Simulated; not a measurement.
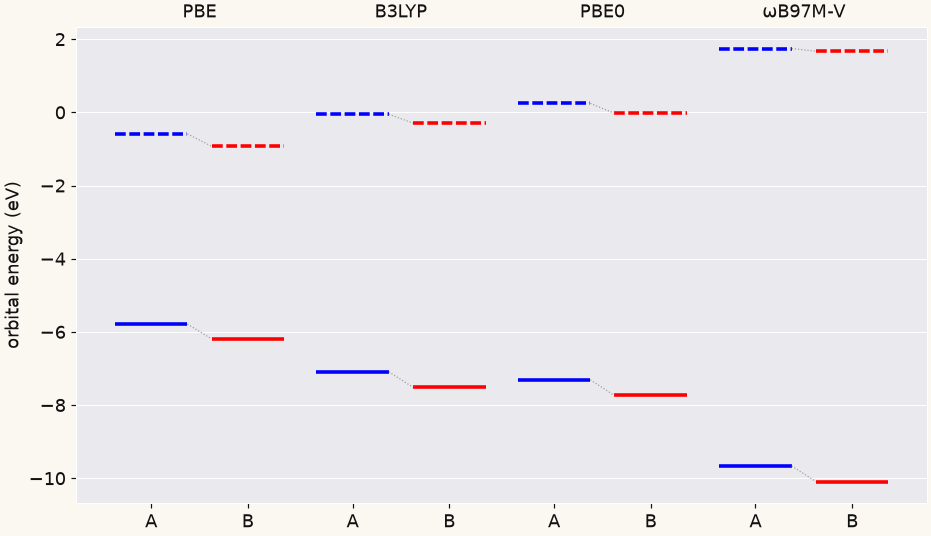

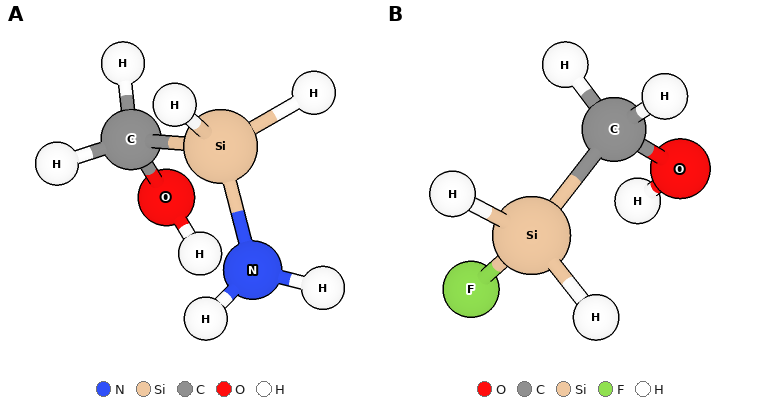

One change: A, CH₇NOSi (SMILES N[SiH2]CO), becomes B, CH₅FOSi (SMILES OC[SiH2]F). NH₂ on Si is replaced by F. HOMO (solid) and LUMO (dashed) computed in def2-TZVPP at PBE0-D4/def2-TZVP geometries, both minima by their frequencies, gas phase. Empty levels above zero depend strongly on the basis.

Q: What does the change do to HOMO and LUMO?

A: PBE: the HOMO falls by 0.40 eV, the LUMO falls by 0.34 eV, and the separation goes from 5.20 to 5.26 eV. B3LYP: the HOMO falls by 0.42 eV, the LUMO falls by 0.24 eV, and the separation goes from 7.04 to 7.22 eV. PBE0: the HOMO falls by 0.43 eV, the LUMO falls by 0.27 eV, and the separation goes from 7.56 to 7.71 eV. ωB97M-V: the HOMO falls by 0.43 eV, the LUMO falls by 0.07 eV, and the separation goes from 11.41 to 11.76 eV.

Q: Do the functionals agree on the effect?

A: They agree on the direction for both levels; the HOMO shift lies between −0.43 and −0.40 eV and the LUMO shift between −0.34 and −0.07 eV, while the separations themselves differ by up to 6.5 eV between functionals.

Known limits of this run: one conformer of each flexible molecule.
